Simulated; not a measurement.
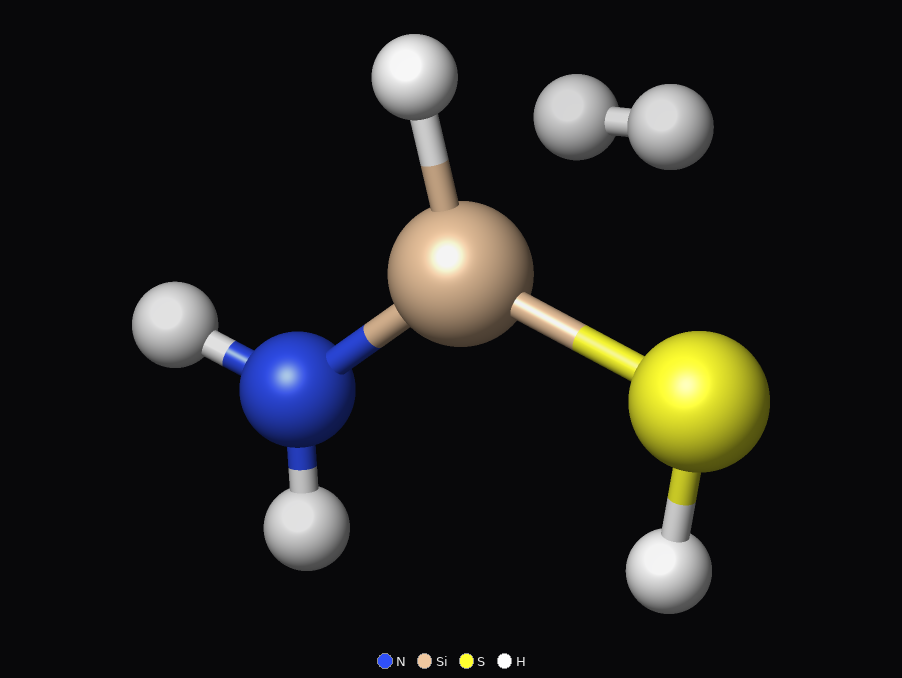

Charge +1, singlet. The geometry was computed by an optimisation with PBE0-D4/def2-TZVP. No frequency run is at hand to confirm it as a minimum. Level of theory: RKS PBE0-D4/def2-TZVPP.

Estimate the HOMO energy (Kohn–Sham orbital).

Answer. −13.56 eV.

Give the HOMO–LUMO gap at this level.

Answer. 6.94 eV.

Estimate the dispersion correction.

Answer. −13.1 kJ/mol.

The PBE0-D4/def2-TZVPP run behind this (9 atoms in its input) took 4.1 s of wall time on 2 threads of Arm Neoverse V1. The host was shared with other jobs. The program was a development build.
